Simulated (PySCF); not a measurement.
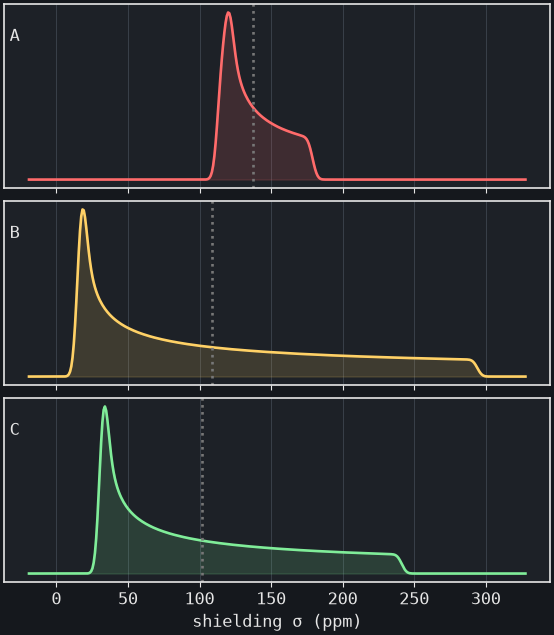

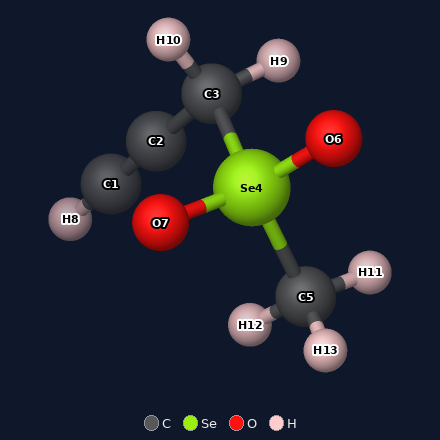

Static powder patterns (¹³C) from GIAO shielding tensors of C₄H₆O₂Se, SMILES C#CC[Se](C)(=O)=O, PBE0/pcSseg-1, PySCF, at a GFN2-xTB geometry (no frequency check); absolute shielding, one fixed geometry of the isolated molecule without any motion, no dipolar terms. The dotted line is the isotropic value; skew is 3(σiso − σ22)/span.

### The panels belong to C1, C2 and C3. Which is which?

panel A: C3, σ11, σ22, σ33 = 113, 120, 179 ppm, isotropic 137, span 66 ppm, skew 0.76; panel B: C2, σ11, σ22, σ33 = 14, 18, 294 ppm, isotropic 109, span 280 ppm, skew 0.97; panel C: C1, σ11, σ22, σ33 = 30, 33, 241 ppm, isotropic 102, span 211 ppm, skew 0.97.

Known limits of this run: the tight-binding geometry is rougher than a DFT one and adds to the error; relativity, spin-orbit coupling included, is left out, which matters for Se nuclei and their neighbours; one conformer of a flexible molecule.

The PBE0/pcSseg-1 NMR shielding run behind this (13 atoms in its input) needed 68 s of wall time on one thread (processor not recorded).
